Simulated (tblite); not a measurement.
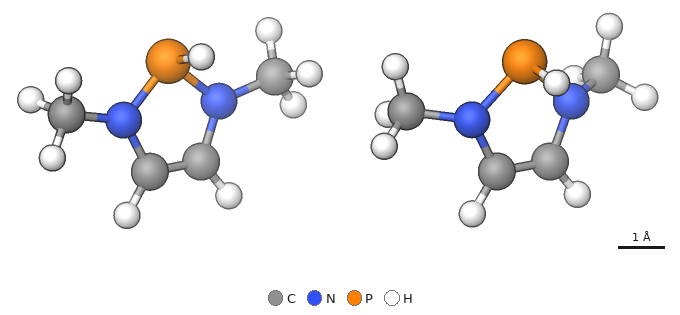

Two geometries of C4H9N2P, drawn at one scale. One is the start of a relaxation, the other its converged end. A ball-and-stick model, seen at a tilt.

Level of theory: GFN2-xTB geometry optimisation, gas phase in tblite 0.8.0. 

Question: Which of the two is the end point?

Answer: The right one is the relaxed one. The atom that moves furthest after the best rigid fit is an H atom (1.46 Å). By element the largest moves are H 1.46 Å, P 0.77 Å, N 0.54 Å, C 0.40 Å. Near-neighbour distances that change, for instance: N–P 1.655 → 1.720 Å, C–N 1.424 → 1.449 Å, C–N 1.382 → 1.404 Å, C–H 1.089 → 1.075 Å. Bond angles that change, for instance: C–N–C 128.6° → 118.1°, C–N–C 127.5° → 118.1°, N–P–H 98.6° → 93.5°. Over 116 geometry steps the energy falls by 45.1 kJ/mol. The run took 0.55 s on 1 thread of Arm Neoverse V2, on a shared host.
